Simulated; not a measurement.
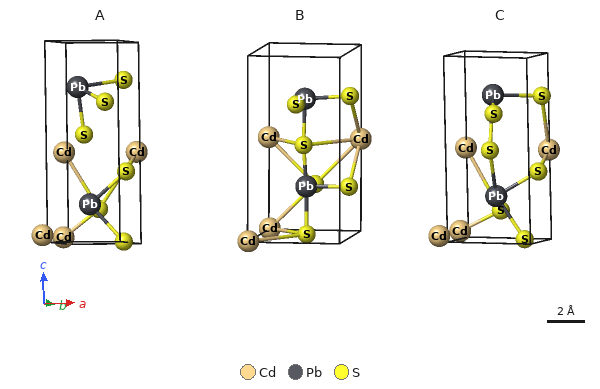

3 geometries from one relaxation of solid CdPbS3 (built on the cubic perovskite type), in shuffled order. Style: ball-and-stick. Shown: the cell of the calculation, slightly off an axis.

Case: shaken.

These are results of DFT, PBEsol, plane waves, PAW, not measurements. Set-up: plane-wave cutoff 420 eV; k-point mesh 4 × 4 × 2; occupations fermi dirac; smearing width 0.05 eV; no spin polarisation; cell and atoms relaxed; force threshold 0.01 eV/Å; at most 120 steps.

Order the frames from highest to lowest energy.

Answer. B, C, A. They are steps 0, 11, 39, at +895 meV per atom, +114 meV per atom relative to the last. The energy falls by 895 meV per atom in 34 accepted moves (39 points after the start). Largest force component: 2.7 eV/Å at the start, 0.0061 eV/Å at the end. Pressure: 1.09 GPa at the start and 0.00 GPa at the end. The line search rejected the trial steps at points 17, 20, 26 of the run. At 2 points the geometry stayed and the basis and grid were re-selected for the new cell (energy shift of 4.5 meV per atom at most each time). The atom that moves furthest relative to the cell is an S atom (1.68 Å roughly along [3 −1 0]). Largest moves by element: S 1.68 Å, Pb 1.15 Å, Cd 0.84 Å. Cell: a 5.098 → 4.037 Å (−20.8 %), b 5.253 → 5.528 Å (+5.2 %), c 10.170 → 11.319 Å (+11.3 %), α 89.4° → 106.7°, β 89.4° → 86.8°, γ 89.5° → 91.4°. Volume −11.3 %. Among the contacts that change: Pb–S 5.704 → 2.955 Å, Pb–S 5.600 → 2.901 Å, Pb–S 2.318 → 4.399 Å, Cd–S 3.786 → 5.434 Å. New bonds form: Pb–S (5.60 → 2.90 Å), Pb–S (5.70 → 2.96 Å), Pb–S (5.71 → 2.96 Å), S–S (3.44 → 2.04 Å). Bonds break: Pb–S (2.32 → 4.40 Å), Pb–S (2.92 → 4.21 Å). Bond angles that change, for instance: S–Pb–S 91.3° → 172.5°, S–Pb–S 172.9° → 97.4°, Pb–S–Pb 172.9° → 97.4°. The space group stays P1 (No. 1).

Time and hardware: the PBEsol relaxation behind this (10 atoms in its input) took 7.4 min on 2 threads of Arm Neoverse V2, with a peak memory of 0.73 GiB. The command was `dft run input.yaml --threads 2 --pin off --max-ram 2211MiB --backend cpu --events-out ev --progress --plain --runs-dir out`. The host was shared with other jobs. The program was a development build.
